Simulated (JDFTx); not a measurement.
# Solvation calculation of TlCl

TlCl (2 atoms in the cell), computed with Kohn-Sham DFT of a periodic cell, RPBE, PseudoDojo-SR-PBE-0.5-standard + PseudoDojo-SR-PBE-0.4.1-standard, no spin polarisation (JDFTx 1.7.0 (patched build)).

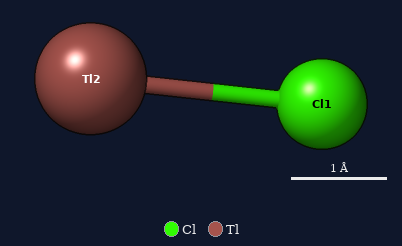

*The input geometry (ball-and-stick view of the molecule without its box, seen at a tilt; atoms are numbered from 1 in the order of the input). An atom can appear more than once, as a periodic image.*

Bond lengths as drawn: Cl–Tl 2.48 Å.

## Input
```
lattice \
   17.0075351216     0.0000000000     0.0000000000 \
    0.0000000000    17.0075351216     0.0000000000 \
    0.0000000000     0.0000000000    22.6767134955
coords-type Cartesian
ion Cl     8.5283339248     8.5434517527     9.0547872079 1
ion Tl     8.5283339248     8.5434517527    13.7504277397 1

ion-species pseudo/Cl.upf
ion-species pseudo/Tl.upf
elec-cutoff 31
elec-ex-corr gga-x-rpbe gga-c-pbe
kpoint-folding 1 1 1
elec-n-bands 16
electronic-minimize nIterations 100 energyDiffThreshold 1e-06
fluid LinearPCM
pcm-variant SCCS_g09
fluid-solvent H2O
fluid-minimize nIterations 200 knormThreshold 1e-10
initial-state vacuum.$VAR
core-overlap-check none
forces-output-coords Cartesian

dump-name fluid.$VAR
dump End Ecomponents EigStats BandEigs Kpoints Forces ElecDensity Dtot KEdensity
```

Launched with:
```bash
jdftx -c 1 -i fluid.in -o fluid.out
```

## The program's output
```
*************** JDFTx 1.7.0 (patched build) ***************

Input parsed successfully to the following command list (including defaults):
[... the input with its defaults ...]

---------- Setting up symmetries ----------

Found 16 point-group symmetries of the bravais lattice
Found 8 space-group symmetries with basis
Applied RMS atom displacement 0 bohrs to make symmetries exact.

---------- Initializing the Grid ----------
R =
[      17.0075            0            0  ]
[            0      17.0075            0  ]
[            0            0      22.6767  ]
unit cell volume = 6559.38
G =
[   0.369435          0          0  ]
[          0   0.369435          0  ]
[          0          0   0.277077  ]
Minimum fftbox size, Smin = [  88  88  116  ]
Chosen fftbox size, S = [  90  90  120  ]

---------- Exchange Correlation functional ----------
Initialized LibXC exchange functional 'Hammer, Hansen, and Norskov'
Initialized LibXC correlation functional 'Perdew, Burke & Ernzerhof'

---------- Setting up pseudopotentials ----------
Width of ionic core gaussian charges (only for fluid interactions / plotting) set to 0.319186

Reading pseudopotential file 'pseudo/Cl.upf':
  'Cl' pseudopotential, 'PBE' functional
  Generated using ONCVPSP code by D. R. Hamann
  7 valence electrons, 2 orbitals, 6 projectors, 1001 radial grid points, with lMax = 2
    3S    l: 0   occupation:  2.0   eigenvalue: -0.760417
    3P    l: 1   occupation:  5.0   eigenvalue: -0.315867
  Core radius for overlap checks: 1.71 bohrs.

Reading pseudopotential file 'pseudo/Tl.upf':
  'Tl' pseudopotential, 'PBE' functional
  Generated using ONCVPSP code by D. R. Hamann
  13 valence electrons, 3 orbitals, 6 projectors, 1001 radial grid points, with lMax = 2
    5D    l: 2   occupation: 10.0   eigenvalue: -0.569096
    6S    l: 0   occupation:  2.0   eigenvalue: -0.350818
    6P    l: 1   occupation:  1.0   eigenvalue: -0.087112
  Core radius for overlap checks: 2.46 bohrs.

Initialized 2 species with 2 total atoms.

Folded 1 k-points by 1x1x1 to 1 k-points.

---------- Setting up k-points, bands, fillings ----------
No reducable k-points.
Computing the number of bands and number of electrons
Calculating initial fillings.
Turning on subspace rotations due to non-scalar fillings.
nElectrons:  20.000000   nBands: 16   nStates: 1

----- Setting up reduced wavefunction bases (one per k-point) -----
average nbasis = 54225.000 , ideal nbasis = 54075.358

---------- Setting up ewald sum ----------
Optimum gaussian width for ewald sums = 6.653130 bohr.
Real space sum over 1089 unit cells with max indices [  5  5  4  ]
Reciprocal space sum over 1815 terms with max indices [  5  5  7  ]

---------- Allocating electronic variables ----------
Reading eigenvalues from 'vacuum.eigenvals'.
Initializing wave functions:  reading from 'vacuum.wfns'
----- createFluidSolver() ----- (Fluid-side solver setup)
   Initializing fluid molecule 'H2O'
     Initializing site 'O'
       Electron density: proportional to exp(-r/0.36935)*erfc((r-0.51523)/0.36823) with norm 6.826
       Charge density: gaussian nuclear width 0.478731 with net site charge 0.826
       Polarizability: cuspless exponential with width 0.32 and norm 3.73
       Hard sphere radius: 2.57003 bohrs
       Positions in reference frame:
         [ +0.000000 +0.000000 +0.000000 ]
     Initializing site 'H'
       Electron density: proportional to exp(-r/0.34641)*erfc((r-0)/0.390882) with norm 0.587
       Charge density: gaussian nuclear width 0.377945 with net site charge -0.413
       Polarizability: cuspless exponential with width 0.39 and norm 3.3
       Positions in reference frame:
         [ +0.000000 -1.441945 +1.122523 ]
         [ +0.000000 +1.441945 +1.122523 ]
     Net charge: 0   dipole magnitude: 0.927204
     Initializing spherical shell mfKernel with radius 2.61727 Bohr
     deltaS corrections:
       site 'O': -7.54299
       site 'H': -6.83917

Correction to mu due to finite nuclear width = -0.0019518
   Cavity determined by rhoMin: 0.0001  rhoMax: 0.0015
   Effective cavity tension: 1.60576e-06 Eh/bohr^2 and pressure: 0 Eh/bohr^3 to account for cavitation and dispersion.

-------- Electronic minimization -----------
	Linear fluid (dielectric constant: 78.4) occupying 0.865784 of unit cell:	Completed after 19 iterations at
ElecMinimize: Iter:   0  Etot: -65.815708024027117  |grad|_K:  4.281e-05  alpha:  1.000e+00
	Linear fluid (dielectric constant: 78.4) occupying 0.866842 of unit cell:	Completed after 11 iterations at
	Linear fluid (dielectric constant: 78.4) occupying 0.866894 of unit cell:	Completed after 1 iterations at
	SubspaceRotationAdjust: set factor to 1.18
ElecMinimize: Iter:   1  Etot: -65.817368480968042  |grad|_K:  5.102e-05  alpha:  1.044e+00  linmin: -9.209e-05
	Linear fluid (dielectric constant: 78.4) occupying 0.869292 of unit cell:	Completed after 11 iterations at
	Linear fluid (dielectric constant: 78.4) occupying 0.867958 of unit cell:	Completed after 11 iterations at
	SubspaceRotationAdjust: set factor to 1.35
ElecMinimize: Iter:   2  Etot: -65.818344876484417  |grad|_K:  3.377e-05  alpha:  4.319e-01  linmin:  4.685e-05
	Linear fluid (dielectric constant: 78.4) occupying 0.868248 of unit cell:	Completed after 6 iterations at
	Linear fluid (dielectric constant: 78.4) occupying 0.868269 of unit cell:	Completed after 0 iterations at
	SubspaceRotationAdjust: set factor to 1.54
ElecMinimize: Iter:   3  Etot: -65.818804891314358  |grad|_K:  2.368e-05  alpha:  4.659e-01  linmin: -1.498e-04
	Linear fluid (dielectric constant: 78.4) occupying 0.868282 of unit cell:	Completed after 7 iterations at
	Linear fluid (dielectric constant: 78.4) occupying 0.868285 of unit cell:	Completed after 2 iterations at
	SubspaceRotationAdjust: set factor to 1.8
ElecMinimize: Iter:   4  Etot: -65.819091171262357  |grad|_K:  1.443e-05  alpha:  5.796e-01  linmin: -3.541e-04
	Linear fluid (dielectric constant: 78.4) occupying 0.868400 of unit cell:	Completed after 3 iterations at
	Linear fluid (dielectric constant: 78.4) occupying 0.868411 of unit cell:	Completed after 0 iterations at
	SubspaceRotationAdjust: set factor to 2.02
ElecMinimize: Iter:   5  Etot: -65.819210324116966  |grad|_K:  1.009e-05  alpha:  6.432e-01  linmin: -2.579e-04
	Linear fluid (dielectric constant: 78.4) occupying 0.868403 of unit cell:	Completed after 3 iterations at
	Linear fluid (dielectric constant: 78.4) occupying 0.868407 of unit cell:	Completed after 0 iterations at
	SubspaceRotationAdjust: set factor to 2.13
ElecMinimize: Iter:   6  Etot: -65.819254707403871  |grad|_K:  6.907e-06  alpha:  5.011e-01  linmin: -1.641e-04
	Linear fluid (dielectric constant: 78.4) occupying 0.868385 of unit cell:	Completed after 2 iterations at
	Linear fluid (dielectric constant: 78.4) occupying 0.868389 of unit cell:	Completed after 0 iterations at
	SubspaceRotationAdjust: set factor to 2.16
ElecMinimize: Iter:   7  Etot: -65.819272001476392  |grad|_K:  4.731e-06  alpha:  4.177e-01  linmin: -2.201e-04
	Linear fluid (dielectric constant: 78.4) occupying 0.868400 of unit cell:	Completed after 2 iterations at
	Linear fluid (dielectric constant: 78.4) occupying 0.868400 of unit cell:	Completed after 0 iterations at
	SubspaceRotationAdjust: set factor to 2.18
ElecMinimize: Iter:   8  Etot: -65.819280025688812  |grad|_K:  2.959e-06  alpha:  4.089e-01  linmin: -1.441e-03
	Linear fluid (dielectric constant: 78.4) occupying 0.868389 of unit cell:	Completed after 0 iterations at
	Linear fluid (dielectric constant: 78.4) occupying 0.868385 of unit cell:	Completed after 0 iterations at
	SubspaceRotationAdjust: set factor to 2.26
ElecMinimize: Iter:   9  Etot: -65.819284287616284  |grad|_K:  2.422e-06  alpha:  5.293e-01  linmin: -3.460e-06
	Linear fluid (dielectric constant: 78.4) occupying 0.868323 of unit cell:	Completed after 2 iterations at
	Linear fluid (dielectric constant: 78.4) occupying 0.868352 of unit cell:	Completed after 0 iterations at
	SubspaceRotationAdjust: set factor to 2.3
ElecMinimize: Iter:  10  Etot: -65.819285312094166  |grad|_K:  2.407e-06  alpha:  2.813e-01  linmin:  4.109e-04
	Linear fluid (dielectric constant: 78.4) occupying 0.868309 of unit cell:	Completed after 0 iterations at
	Linear fluid (dielectric constant: 78.4) occupying 0.868315 of unit cell:	Completed after 0 iterations at
	SubspaceRotationAdjust: set factor to 2.47
ElecMinimize: Iter:  11  Etot: -65.819286489530072  |grad|_K:  2.027e-06  alpha:  2.380e-01  linmin:  1.470e-07
	Linear fluid (dielectric constant: 78.4) occupying 0.868287 of unit cell:	Completed after 2 iterations at
	Linear fluid (dielectric constant: 78.4) occupying 0.868305 of unit cell:	Completed after 0 iterations at
ElecMinimize: 	Step increased Etot by 1.420784e-07, reducing alpha to 8.413640e-03.
	Linear fluid (dielectric constant: 78.4) occupying 0.868314 of unit cell:	Completed after 0 iterations at
ElecMinimize: 	Step increased Etot by 8.537052e-08, reducing alpha to 8.413640e-04.
	Linear fluid (dielectric constant: 78.4) occupying 0.868315 of unit cell:	Completed after 0 iterations at
ElecMinimize: 	Step increased Etot by 8.765838e-08, reducing alpha to 8.413640e-05.
ElecMinimize: 	Step failed to reduce Etot after 3 attempts. Quitting step.
ElecMinimize: 	Undoing step.
	Linear fluid (dielectric constant: 78.4) occupying 0.868315 of unit cell:	Completed after 0 iterations at
ElecMinimize: 	Step failed: resetting search direction.
	SubspaceRotationAdjust: set factor to 2.51
ElecMinimize: Iter:  12  Etot: -65.819286401837957  |grad|_K:  1.788e-06  alpha:  8.414e-05
	Linear fluid (dielectric constant: 78.4) occupying 0.868311 of unit cell:	Completed after 0 iterations at
	Linear fluid (dielectric constant: 78.4) occupying 0.868310 of unit cell:	Completed after 0 iterations at
	SubspaceRotationAdjust: set factor to 2.99
ElecMinimize: Iter:  13  Etot: -65.819287208097634  |grad|_K:  9.064e-07  alpha:  2.905e-01  linmin: -3.129e-07
	Linear fluid (dielectric constant: 78.4) occupying 0.868302 of unit cell:	Completed after 1 iterations at
	Linear fluid (dielectric constant: 78.4) occupying 0.868308 of unit cell:	Completed after 0 iterations at
ElecMinimize: 	Step increased Etot by 6.417697e-07, reducing alpha to 6.185086e-03.
	Linear fluid (dielectric constant: 78.4) occupying 0.868309 of unit cell:	Completed after 0 iterations at
ElecMinimize: 	Step increased Etot by 6.774952e-07, reducing alpha to 6.185086e-04.
	Linear fluid (dielectric constant: 78.4) occupying 0.868310 of unit cell:	Completed after 0 iterations at
ElecMinimize: 	Step increased Etot by 6.813981e-07, reducing alpha to 6.185086e-05.
ElecMinimize: 	Step failed to reduce Etot after 3 attempts. Quitting step.
ElecMinimize: 	Undoing step.
	Linear fluid (dielectric constant: 78.4) occupying 0.868310 of unit cell:	Completed after 0 iterations at
ElecMinimize: 	Step failed: resetting search direction.
	SubspaceRotationAdjust: set factor to 3.09
ElecMinimize: Iter:  14  Etot: -65.819286526655063  |grad|_K:  1.355e-06  alpha:  6.185e-05
	Linear fluid (dielectric constant: 78.4) occupying 0.868307 of unit cell:	Completed after 0 iterations at
	Linear fluid (dielectric constant: 78.4) occupying 0.868306 of unit cell:	Completed after 0 iterations at
	SubspaceRotationAdjust: set factor to 3.51
ElecMinimize: Iter:  15  Etot: -65.819287132390016  |grad|_K:  8.985e-07  alpha:  3.802e-01  linmin: -6.407e-08
	Linear fluid (dielectric constant: 78.4) occupying 0.868302 of unit cell:	Completed after 0 iterations at
	Linear fluid (dielectric constant: 78.4) occupying 0.868304 of unit cell:	Completed after 0 iterations at
	SubspaceRotationAdjust: set factor to 3.92
ElecMinimize: Iter:  16  Etot: -65.819287160234126  |grad|_K:  5.947e-07  alpha:  2.312e-01  linmin: -8.402e-03
ElecMinimize: Converged (|Delta Etot|<1.000000e-06 for 2 iters).
Setting wave functions to eigenvectors of Hamiltonian

# Ionic positions in cartesian coordinates:
ion Cl   8.528333924800000   8.543451752699999   9.054787207900000 1
ion Tl   8.528333924800000   8.543451752699999  13.750427739700001 1

# Forces in Cartesian coordinates:
force Cl   0.000000000000000   0.000000000000000  -0.028101356432390 1
force Tl   0.000000000000000  -0.000000000000000   0.033250103991065 1

# Energy components:
   A_diel =       -0.0183313695537260
   Eewald =       -9.8879641011035471
       EH =       49.0253880546920442
     Eloc =     -121.3893514589268392
      Enl =       -8.4100573837541148
      Exc =      -23.7304119169871228
 Exc_core =       11.5064178700872617
       KE =       37.0850231453119008
-------------------------------------
     Etot =      -65.8192871602341256

IonicMinimize: Iter:   0  Etot: -65.819287160234126  |grad|_K:  1.771e-02
IonicMinimize: None of the convergence criteria satisfied after 0 iterations.

#--- Lowdin population analysis ---
# oxidation-state Cl -0.504
# oxidation-state Tl +0.553

Dumping 'fluid.eigStats' ...
	eMin: -0.669361 at state 0 ( [ +0.000000 +0.000000 +0.000000 ] spin 0 )
	HOMO: -0.203973 at state 0 ( [ +0.000000 +0.000000 +0.000000 ] spin 0 )
	mu  : -0.062257
	LUMO: -0.027631 at state 0 ( [ +0.000000 +0.000000 +0.000000 ] spin 0 )
	eMax: +0.057000 at state 0 ( [ +0.000000 +0.000000 +0.000000 ] spin 0 )
	HOMO-LUMO gap: +0.176342
	Optical gap  : +0.176342 at state 0 ( [ +0.000000 +0.000000 +0.000000 ] spin 0 )
Done!
```

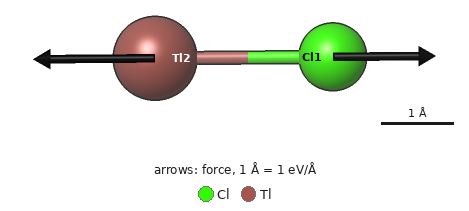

*Forces on the atoms as black arrows (ball-and-stick view of the molecule without its box, seen at a tilt; atoms are numbered from 1 in the order of the input).*

The largest act on Tl2 (1.71 eV/Å); Cl1 (1.45 eV/Å). The geometry is not a stationary point of this energy.

## Key numbers

- outcome: converged
- electrons treated: 20
- free energy: −1791.0340 eV
- gap on the k-point mesh: 4.80 eV
- largest force (length of the vector): 1.710 eV/Å
- hardware: 1 thread of Arm Neoverse V2, 24 GiB of memory available, shared host
- wall time: 71 s
- peak memory: 0.4 GiB

## Notes

Points of doubt noted for this run: forces on coarse density grid. Spin–orbit coupling is left out, which matters for Tl.
